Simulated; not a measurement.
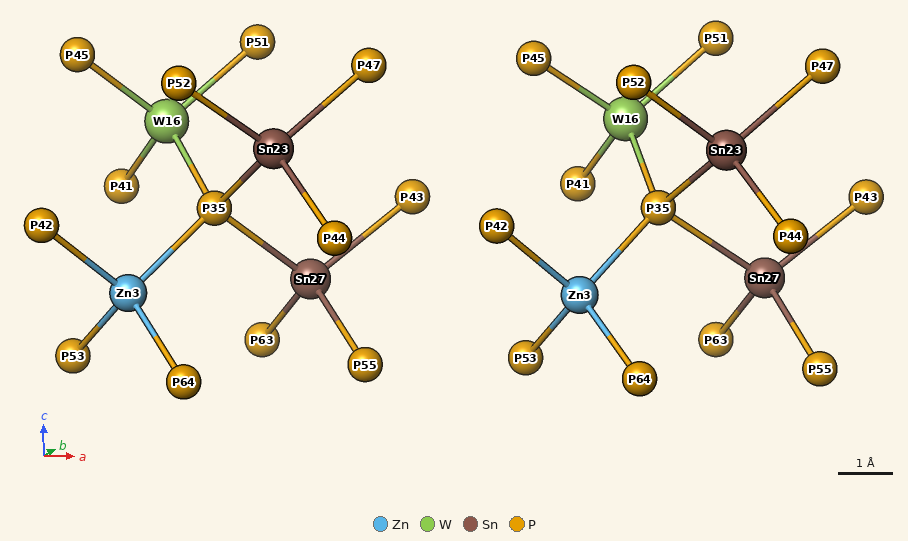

Two geometries of a defect cell of composition Zn15WSn16P32 (cell charge −1), drawn at one scale. One is the start of a relaxation, the other its converged end. Style: ball-and-stick. Shown: the atoms within 4.2 Å of the atom that moves most (axes of the cell of the calculation (origin shifted)), slightly off an axis.

Computed with an electronic-structure code, DFT, PBEsol, PAW, plane waves. (plane-wave cutoff 420 eV; k-point mesh 1 × 1 × 1; mesh shifted by (0.25, 0.25, 0.25); collinear spin; atoms relaxed in a fixed cell; force threshold 0.03 eV/Å; at most 80 steps)

Q: Which geometry has the lower energy?

A: The right one is the relaxed one. The energy falls by 0.643 eV per cell of the calculation in 4 geometry steps. The largest force component goes from 1.5 to 0.0066 eV/Å. The atom that moves furthest is P35 (0.19 Å along −a). Largest moves by element: P 0.19 Å, W 0.12 Å, Zn 0.09 Å, Sn 0.09 Å. The cell stays as it was. Near-neighbour distances that change, for instance: Sn27–P35 2.495 → 2.595 Å, W16–P41 2.376 → 2.286 Å, Sn23–P35 2.503 → 2.585 Å, W16–P35 2.348 → 2.286 Å. Among the angles between lasting bonds that change: Zn3–P35–W16 114.5° → 124.9°, Sn23–P35–Sn27 105.8° → 98.5°, P35–W16–P51 109.6° → 116.1°.

Limits of the set-up: the cell is charged, on a uniform background, and energies carry no finite-size correction.

Timing: the PBEsol relaxation behind this (64 atoms in its input) took 18 s (wall time) on one NVIDIA GB300 GPU, with 8 threads of Arm Neoverse V2. Command: `dft run in.yaml --threads 8 --pin off --max-ram 118750MiB --runs-dir r --events-out ev --progress --plain --backend cuda --devices 0,`. The host was shared with other jobs. The program was a development build.
